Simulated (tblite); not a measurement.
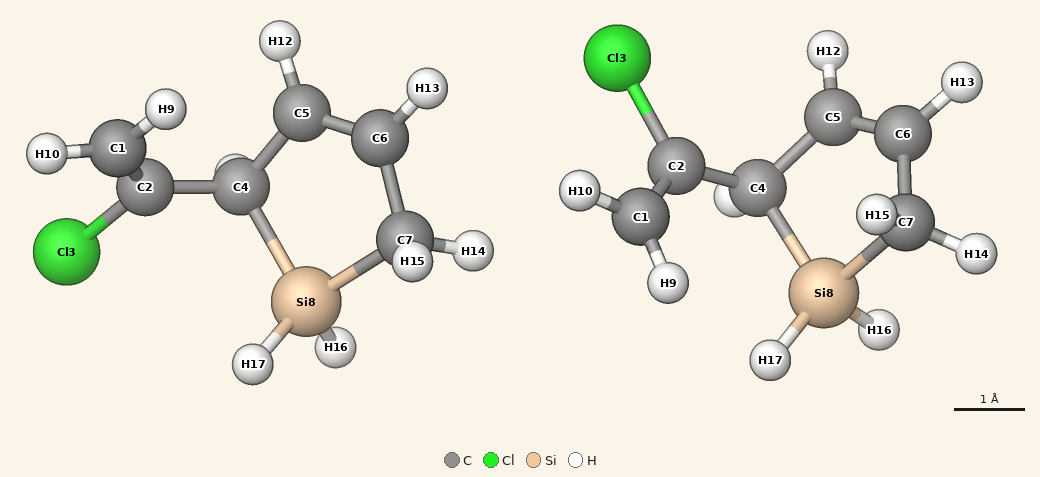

Two geometries of C$_{6}$H$_{9}$ClSi, drawn at one scale. One is the start of a relaxation, the other its converged end. A ball-and-stick model, seen at a tilt.

The calculation used GFN2-xTB geometry optimisation, gas phase (tblite 0.8.0). 

Question: Which of the two is the end point?

Answer: The left one is the relaxed one. After 155 geometry steps the energy has fallen by 13.7 kcal/mol. The Cl atom moves most after the best rigid fit: 2.93 Å. By element the largest moves are Cl 2.93 Å, H 2.52 Å, C 0.98 Å, Si 0.19 Å. Near-neighbour distances that change, for instance: C–Si 1.867 → 1.930 Å, C–Cl 1.795 → 1.742 Å, C–H 1.128 → 1.080 Å, C–C 1.278 → 1.321 Å. Bond angles that change, for instance: C–Si–H 106.8° → 113.6°, C–C–Si 98.6° → 104.8°, H–C–H 111.7° → 106.0°. Among other motions, torsion angles change about C–C by about 105°, C–Si by about 30°, C–Si by about 30°. Cost: 1.2 s on 1 thread of Intel(R) Xeon(R) 6975P-C, on a shared host.
